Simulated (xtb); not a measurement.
# GFN2-xTB run of C2H5O2Si (SMILES [H]/[C]=C/[SiH](O)O)

Aim: a structure relaxation of C2H5O2Si. 

The results are computed with xtb 6.7.1.

6 further runs of the same task are left out: 6 set aside as unsound or not needed.

### Step 1. The system as given

C2H5O2Si: 10 atoms, total charge 0, spin state doublet. As SMILES, `[H]/[C]=C/[SiH](O)O`. All atoms were displaced at random from a relaxed shape. The run starts from this shape.

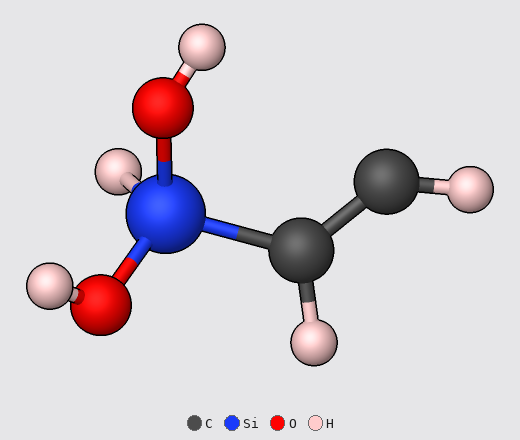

Viewed from a chosen angle; carbon dark grey, silicon blue, oxygen red, hydrogen pink.

### Step 2. A structure relaxation at GFN2-xTB

geom.xyz reads:

```xyz
10

C     -1.959250     0.376970    -0.574090
C     -0.743240    -0.245190    -0.790780
Si     0.591120    -0.370020     0.376080
O      0.595970     1.054630     1.226610
O      1.998830    -0.433010    -0.402730
H     -2.877540     0.469030    -1.117400
H     -0.567700    -0.883300    -1.779640
H      0.332100    -1.442540     1.477310
H     -0.063960     1.545970     1.618220
H      2.705050    -0.003190    -0.053820
```

Launch:

```sh
$ xtb geom.xyz -c 0 --uhf 1 --gfn2 -o vtight > out.txt 2> xtb.err
```

The log of the run:

```text
* xtb version 6.7.1
[...]
          :  # basis functions                  31          :
[...]
          :  # electrons                        29          :
[...]
          :  Hamiltonian                  GFN2-xTB          :
[...]
          :  net charge                          0          :
          :  unpaired electrons                  1          :
[...]
   *** convergence criteria satisfied after 12 iterations ***
[...]
   *** GEOMETRY OPTIMIZATION CONVERGED AFTER 21 ITERATIONS ***
[...]
   *** convergence criteria satisfied after 3 iterations ***
[...]
         ::                     SUMMARY                     ::
         :::::::::::::::::::::::::::::::::::::::::::::::::::::
         :: total energy             -16.650017597299 Eh    ::
         :: gradient norm              0.000091091961 Eh/a0 ::
         :: HOMO-LUMO gap              2.543854638599 eV    ::
         ::.................................................::
         :: SCC energy               -16.833930045508 Eh    ::
         :: -> isotropic ES            0.064180969381 Eh    ::
         :: -> anisotropic ES          0.001780754864 Eh    ::
         :: -> anisotropic XC          0.005141417660 Eh    ::
         :: -> dispersion             -0.005461730818 Eh    ::
         :: repulsion energy           0.183912448209 Eh    ::
         :: add. restraining           0.000000000000 Eh    ::
         :: total charge              -0.000000000000 e     ::
         :::::::::::::::::::::::::::::::::::::::::::::::::::::
[...]
        15        1.0000           -0.2982545              -8.1159 (HOMO)
        16                         -0.2047695              -5.5721 (LUMO)
[...]
     #   Z          covCN         q      C6AA      α(0)
     1   6 C        1.933    -0.133    34.817     9.529
     2   6 C        2.780    -0.121    31.066     9.129
     3  14 Si       3.367     0.575   108.203    20.657
     4   8 O        1.576    -0.481    22.528     6.405
     5   8 O        1.576    -0.470    22.316     6.374
     6   1 H        0.927     0.046     2.364     2.404
     7   1 H        0.924     0.051     2.309     2.376
     8   1 H        0.918    -0.079     4.871     3.452
     9   1 H        0.810     0.303     0.712     1.325
    10   1 H        0.811     0.308     0.695     1.309
[...]
molecular dipole:
                 x           y           z       tot (Debye)
 q only:        0.126       0.057       0.477
   full:       -0.002       0.163       0.321       0.915
molecular quadrupole (traceless):
[...]
          | TOTAL ENERGY              -16.650017597299 Eh   |
          | GRADIENT NORM               0.000091091961 Eh/α |
          | HOMO-LUMO GAP               2.543854638599 eV   |
           -------------------------------------------------
[...]
```

Standard error:

```text
normal termination of xtb
```

It also wrote xtbopt.xyz:

```text
10
 energy: -16.650017597299 gnorm: 0.000091091961 xtb: 6.7.1
C           -1.96223635765598        0.29563139208262       -0.63888862403255
C           -0.82738602751863       -0.28382080326484       -0.83574149567765
Si           0.56610990028772       -0.29177295413380        0.45247668287925
O            0.68434218360579        1.12021906083899        1.26204782215728
O            1.94485213371651       -0.46452377639648       -0.38313158649050
H           -2.88847396534659        0.47658099353732       -1.13566332726614
H           -0.57172307679428       -0.82763560108171       -1.75092059337251
H            0.40972603016548       -1.38890980812097        1.40710746668172
H           -0.09204044357218        1.50558475639926        1.65502918158800
H            2.74820962311216       -0.07200325986040       -0.05255552646690
```

Run time: 0.086 s. Hardware: 1 thread of Intel Xeon 6975P-C (Granite Rapids), shared host.

Steps, from the record of the run:

```tsv
step	energy from the first frame kept (eV)
0	0.0000
1	-0.7177
2	-0.8198
3	-0.8367
4	-0.8428
5	-0.8466
6	-0.8483
7	-0.8491
8	-0.8493
9	-0.8494
10	-0.8494
11	-0.8494
12	-0.8494
13	-0.8495
14	-0.8495
15	-0.8495
16	-0.8495
17	-0.8495
18	-0.8495
19	-0.8495
20	-0.8495
```

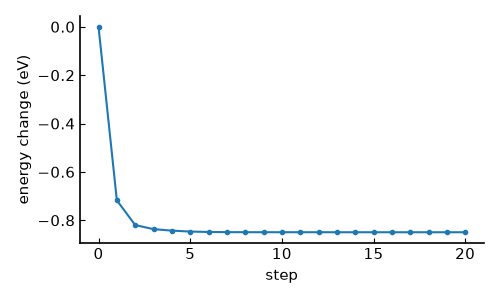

Energy along the run.

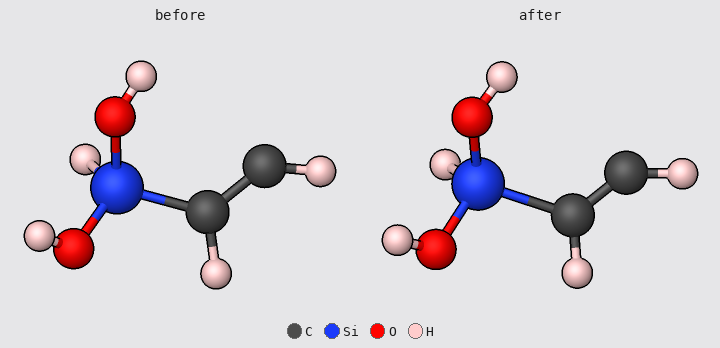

Before and after, at one scale.

After the run. Bond lengths: C1–C2 1.289 Å, C2–Si3 1.898 Å, Si3–O4 1.632 Å, Si3–O5 1.621 Å, C1–H6 1.067 Å, C2–H7 1.095 Å, Si3–H8 1.463 Å, O4–H9 0.952 Å, O5–H10 0.953 Å. Some angles: C1–C2–Si3 123.0°, C2–Si3–O4 112.7°, C2–Si3–O5 106.0°, O4–Si3–O5 106.6°, C1–C2–H7 123.8°, Si3–C2–H7 113.2°, C2–C1–H6 140.3°, C2–Si3–H8 111.6°, O4–Si3–H8 109.4°, O5–Si3–H8 110.3°.

### Step 3. Results

At GFN2-xTB:

```
                      quantity          value
       total energy at the end   -16.65002 Eh
                 dipole moment         0.92 D
   HOMO energy (partly filled)       -8.12 eV
                   LUMO energy       -5.57 eV
             dispersion energy  -14.34 kJ/mol
mean polarisability (D4 model)     63.0 bohr³
```

**Reading.** At the final geometry: Bond lengths: C1–C2 1.289 Å, C2–Si3 1.898 Å, Si3–O4 1.632 Å, Si3–O5 1.621 Å, C1–H6 1.067 Å, C2–H7 1.095 Å, Si3–H8 1.463 Å, O4–H9 0.952 Å, O5–H10 0.953 Å. Some angles: C1–C2–Si3 123.0°, C2–Si3–O4 112.7°, C2–Si3–O5 106.0°, O4–Si3–O5 106.6°, C1–C2–H7 123.8°, Si3–C2–H7 113.2°, C2–C1–H6 140.3°, C2–Si3–H8 111.6°, O4–Si3–H8 109.4°, O5–Si3–H8 110.3°. The optimisation took 21 steps and changed the energy by -0.850 eV.
